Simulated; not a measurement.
## Single-point calculation of RaSi

RaSi (Cmcm, 4 atoms in the cell), computed with DFT, PBE, plane waves, PAW, no spin polarisation.

The structure was built on a prototype by a generator; it need not be a known phase. Figures and captions count atoms from 1; the log counts them from 0 in places.

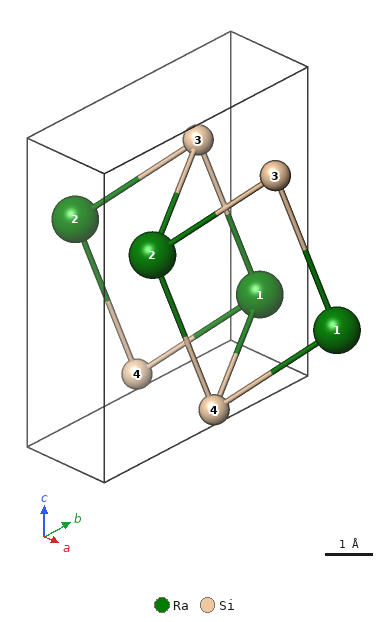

The structure as given in the input (ball-and-stick view of the cell of the calculation, repeated 2 × 1 × 1, seen slightly off an axis; atoms are numbered from 1 in the order of the input).

### Summary

```tsv
quantity	value
outcome	converged
space group (tolerance 0.01 Å)	Cmcm (63)
electrons treated	48
free energy	−31989.0699 eV
Fermi energy	9.869 eV
gap on the k-point mesh	none (metallic)
pressure	−0.02 GPa
largest force (length of the vector)	0.054 eV/Å
hardware	2 threads of Arm Neoverse V1, 24 GiB of memory available, shared host
wall time	21 s (CPU time 41 s)
peak memory	0.99 GiB
```

### Notes

Settings chosen away from the usual ones: scf.convergence.dr2_threshold set to 0.0001. These settings are looser than, or depart from, a standard set-up, so the numbers are not reference values for this system. The program warns: the SCF threshold is loose for the printed forces; the SCF threshold is looser than advised for the printed stress; the k-point mesh lowers the symmetry that the run can use. Spin–orbit coupling is left out, which matters for Ra.

### Input file
```yaml
crystal:
  lattice:
    - [4.1955359922, 0.0, 0.0]
    - [0.0, 5.1610552027, 0.0]
    - [0.0, 2.5805276014, 6.2767882859]
  atoms:
    - { symbol: Ra, position: [0.75, 0.8583529116, 0.2832941767] }
    - { symbol: Ra, position: [0.25, 0.1416470884, 0.7167058233] }
    - { symbol: Si, position: [0.75, 0.5556522486, 0.8886955028] }
    - { symbol: Si, position: [0.25, 0.4443477514, 0.1113044972] }
basis:
  ecutwfc: 600
  ecutrho_ratio: 5
kpoints:
  mp_grid: { grid: [8, 7, 6] }
hamiltonian:
  xc: pbe
scf:
  occupations: { method: gaussian, width: 0.1 }
  convergence: { dr2_threshold: 0.0001 }
output:
  forces: true
  eigenvalues: true
  stress: true
```

Run as:
```bash
dft run input.yaml --threads 2 --pin off --max-ram 5632MiB --backend cpu --events-out ev --progress --plain --runs-dir out
```

### Log
```
Warning: crystal.symmetry: narrowed to the stabiliser of the k-point mesh — unitary ops 8 → 4; excluded 4 operations that carry a point of the 8×7×6 mesh (shift [0, 0, 0]) off the mesh (the run samples exactly the mesh kpoints.mp_grid names, as under crystal.symmetry.detect: false, and its converged state has the mesh's symmetry, not the crystal's; ε∞, the Born charges and the force constants of a linear response (`dielectric:` by the response, `phonons.method: dfpt`) are averaged over those of the crystal's operations that the state keeps within a tolerance, where `mesh_tensors`, `unaveraged_element` or `gamma_mean_max_change_ev_ang2` stands beside them; a row that `dielectric.field_direction` solves alone is averaged likewise, with nothing beside; a Γ-centred mesh of equal divisions is mapped onto itself by every operation and keeps the whole group, as does a half-shifted one under kpoints.further_shifts: images)
Warning: scf.convergence.dr2_threshold = 1e-4 eV is looser than this run's default, which is 1e-7 eV or tighter. The error in the forces grows as the threshold's square root, so leave the key out unless less accurate forces are enough
Warning: output.stress: scf.convergence.dr2_threshold = 1e-4 eV is looser than the 4e-10 eV advised for a printed stress (1e-10 eV for each atom of the cell: 4). What an SCF threshold leaves in a stress goes as its square root, and in the free energy as the threshold itself, and one threshold admits the most on a small cell: of the crystals measured, under no hybrid functional and no lock of the moments, on runs that ended without the residual-converged pass, on stresses that held no estimate of that error, the worst erred by over 100 MPa in a component at 1e-7 eV an atom and by under 5 at 1e-10. Set scf.convergence.dr2_threshold to 4e-10 eV or tighter. The threshold is an SCF's pass mark: one that does not reach it within its budget of iterations ends unconverged, or closes short of it on a stop that the run arms, and scf.convergence.dr2_threshold's page says what that costs each kind of run
Engine: dft, aarch64-unknown-linux-gnu
Pseudopotentials: kind: paw
Pseudopotential: Ra, paw, valence charge 20, recommended cutoff 540 eV (normal), Ra.paw
Pseudopotential: Si, paw, valence charge 4, recommended cutoff 420 eV (normal), Si.paw
Functional definition: PBE
  parameter kappa = 0.804
  parameter beta = 0.06672455060314922
  exchange = pbe_x(kappa = kappa, mu = beta*pi^2/3)
  correlation = pbe_c(beta = beta)
Crystal: 4 atoms, lattice volume = 135.914 Å³
Basis set: ecut = 600 eV, 4539 PW (Γ), exchange–correlation on 80×96×128 points (8 copies of the dense FFT grid, shifted against one another)
Bands: 29, of which v1, the nominal top of the filled ones, is band 24 counted from 1 (23 counted from 0)
Symmetry: 4 space group operations
k-points: 110 of 336
Non-local potential: Ra, projectors of the file, l = 0: 3, l = 1: 3, l = 2: 3, l = 3: 3
Non-local potential: Si, projectors of the file, l = 0: 2, l = 1: 2, l = 2: 2
PAW form: soft (Blöchl's): semilocal exchange-correlation on the pseudo side does not see the compensation charge
PAW one-centre angular grid: Ra, 590 points (default); XC on 64 Gauss nodes
PAW one-centre angular grid: Si, 110 points (default); XC on 64 Gauss nodes
Initial density: superposition of atomic densities (chi_scale 0.1, normalization cell, long waves kept (reshape's long-wave potential 0.01 eV rms))
Initial wavefunctions: pseudopotential atomic-orbital guess
Functional: x = pbe(κ = 0.804, μ = 0.2195149727645171), c = pbe(β = 0.06672455060314922)
SCF iter   1: F=—  HF=-31989.169073 eV  |F-HF|=—  |Δ(HF+E_count)|=         —  Δρ=1.81e-2  dr2=6.53e-1  ethr=3.10e-3  ⟨swp⟩=7.6  Hψ=15246  notcnv=0
preconditioner: auto → Kerker (q_TF=auto, 2.294 Å⁻¹)  [metal: Δε(μ)=0.091 eV  Ē_g=9.480 eV  σ=0.100 eV  W_gap=0.45  n_scr=26 (ndim 8)  ℏωp=15.6 eV  f_vac=0.000  D(μ)=1.01/eV (n_scr^D=2)]
SCF iter   2: F=—  HF=-31989.116240 eV  |F-HF|=—  |Δ(HF+E_count)|=   5.28e-2  Δρ=1.21e-2  dr2=3.50e-1  ethr=1.36e-3  ⟨swp⟩=1.0  Hψ=4073  notcnv=0
SCF iter   3: F=—  HF=-31989.068506 eV  |F-HF|=—  |Δ(HF+E_count)|=   4.77e-2  Δρ=2.25e-3  dr2=2.66e-2  ethr=7.29e-4  ⟨swp⟩=2.1  Hψ=3844  notcnv=0  defer=1
SCF iter   4: F=—  HF=-31989.069453 eV  |F-HF|=—  |Δ(HF+E_count)|=   9.47e-4  Δρ=7.70e-4  dr2=1.60e-3  ethr=5.55e-5  ⟨swp⟩=2.0  Hψ=4165  notcnv=0  defer=52
SCF iter   5: F=—  HF=-31989.069825 eV  |F-HF|=—  |Δ(HF+E_count)|=   3.73e-4  Δρ=2.19e-4  dr2=1.42e-4  ethr=3.33e-6  ⟨swp⟩=2.0  Hψ=4326  notcnv=0  defer=66
SCF iter   6: F=-31989.069871 eV  HF=-31989.069870 eV  |F-HF|=2.24e-7  |Δ(HF+E_count)|=   4.51e-5  Δρ=6.43e-5  dr2=1.04e-5  ethr=2.08e-7  ⟨swp⟩=9.2  Hψ=17922  notcnv=0
SCF 1 converged in 6 iterations: F = -31989.069871 eV  dr2 = 1.04e-5
  greatest PAW one-centre occupation: 0.994 electrons in one spin orbital (limit 2), on the Ra atom at site 1 (counted from 0), in its partial waves of l = 2
SCF converged after 6 iterations
Free energy (F): -31989.069871 eV
Harris-Foulkes:  -31989.069870 eV  (|F-HF|=2.24e-7)
Internal energy: -31989.062429 eV  (E = F + TS)
E sigma→0 (E₀):  -31989.066150 eV
Entropy (-TS):   -0.007441 eV (-1.860 meV/atom)
Fermi energy:    9.868789 eV
--- Per-component energies (eV) ---
  E_band       = -1115.329482
  E_kinetic    = 728.894498
  E_local      = -6321.927659  (includes V_loc(G=0)·N_el)
  E_nonlocal   = 1021.808581
  E_hartree    = 2393.582052
  E_xc         = -1306.816109
  E_vxc        = -482.765647  (∫ρ·V_xc dr)
  E_paw        = -23881.801499  (= ΣΔE_a)
  E_vpaw       = -848.478447  (= ΣTr[D̂ρ^β])
  E_aug_tail   = 0.000461  (compensation charges beyond the density's cutoff)
  E_ewald      = -4622.802755
  E_smearing   = -0.007441  (= −TS)
  E_closure    = 0.000000  (closes the sum)
  Σ components = -31989.069871   (vs F -31989.069871, Δ=0.00e0)
--- Forces (eV/Å), atoms counted from 1 ---
  atom   1  Ra     0.00000000    -0.00033809    -0.05401546
  atom   2  Ra     0.00000000     0.00033809     0.05401546
  atom   3  Si     0.00000000     0.00051916    -0.02701887
  atom   4  Si     0.00000000    -0.00051916     0.02701887
  max |Σ_I F_I| component: 0.00e0 eV/Å
--- Stress (GPa, compression-positive) ---
        0.041976       0.000000       0.000000
        0.000000       0.071428      -0.001558
        0.000000      -0.001558      -0.159332
  P = ⅓ Tr σ = -0.0153 GPa (-0.153 kbar)
--- Band table (eV; the first three rows and the last of 110) ---
  k-point 0: bands = ["-54.2861", "-54.2858", "-54.2831", "-54.2830", "-54.2813", "-54.2812", "-54.2767", "-54.2766", "-54.2717", "-54.2717", "-20.3265", "-20.2446", "-2.7549", "-2.2490", "-2.0553", "-1.9601", "-1.7437", "-1.6214", "0.6614", "4.9063", "8.0028", "8.0206", "8.0396", "9.2430", "11.1796", "11.3296", "11.4249", "12.7920", "12.8737"]
  k-point 1: bands = ["-54.2861", "-54.2858", "-54.2831", "-54.2830", "-54.2813", "-54.2812", "-54.2767", "-54.2766", "-54.2717", "-54.2717", "-20.3212", "-20.2500", "-2.7153", "-2.2988", "-2.0014", "-1.9389", "-1.8346", "-1.6448", "0.7606", "4.8400", "8.0029", "8.0195", "8.1964", "9.3263", "10.6151", "11.1793", "11.3726", "12.5147", "12.8159"]
  k-point 2: bands = ["-54.2860", "-54.2859", "-54.2831", "-54.2830", "-54.2813", "-54.2812", "-54.2767", "-54.2766", "-54.2717", "-54.2717", "-20.3066", "-20.2648", "-2.6112", "-2.3644", "-2.0290", "-1.9276", "-1.8807", "-1.7072", "0.9465", "4.7436", "7.9803", "8.0044", "8.5370", "9.2650", "10.0178", "10.9340", "11.4026", "12.2185", "12.7756"]
  k-point 109: bands = ["-54.2860", "-54.2860", "-54.2830", "-54.2830", "-54.2812", "-54.2812", "-54.2764", "-54.2764", "-54.2718", "-54.2718", "-20.2530", "-20.2530", "-2.6928", "-2.6928", "-2.2103", "-2.2103", "-1.9773", "-1.9773", "2.6170", "2.6170", "7.5179", "7.5179", "8.8651", "8.8651", "11.0230", "11.0230", "12.5714", "12.5714", "13.5116"]
```
